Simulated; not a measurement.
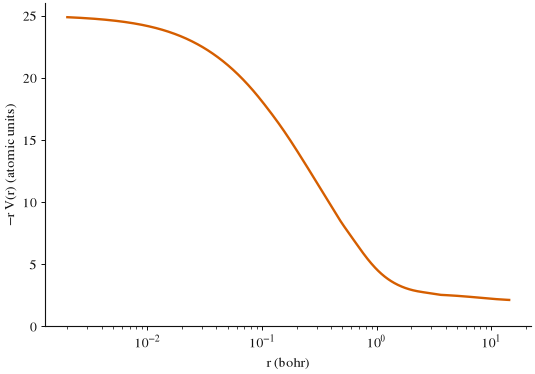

Mn²⁺ (Z = 25, 23 electrons); electrons: [Ne] 3s1.5 3p6 3d5 4d0.5. All numbers are computed, not measured: non-relativistic Kohn-Sham, BLYP, spin-unpolarised, spherical densities, point nucleus (the in-house radial solver).

The plot shows the screened charge −r V(r) of the Kohn-Sham potential.

Read the plot.

Close to the nucleus it reaches 24.9, near the nuclear charge 25. It falls through 13.5, midway between the nuclear and the ionic charge, at r = 0.22 bohr, and stands at 2.12 at the end of the plot (r = 14 bohr); the net charge is +2. The exact potential would level off one unit above the net charge.

Cost: the run behind this needed 0.1 s (wall time) on one thread of Arm Neoverse N1. The host was shared with other jobs, which can slow a run.
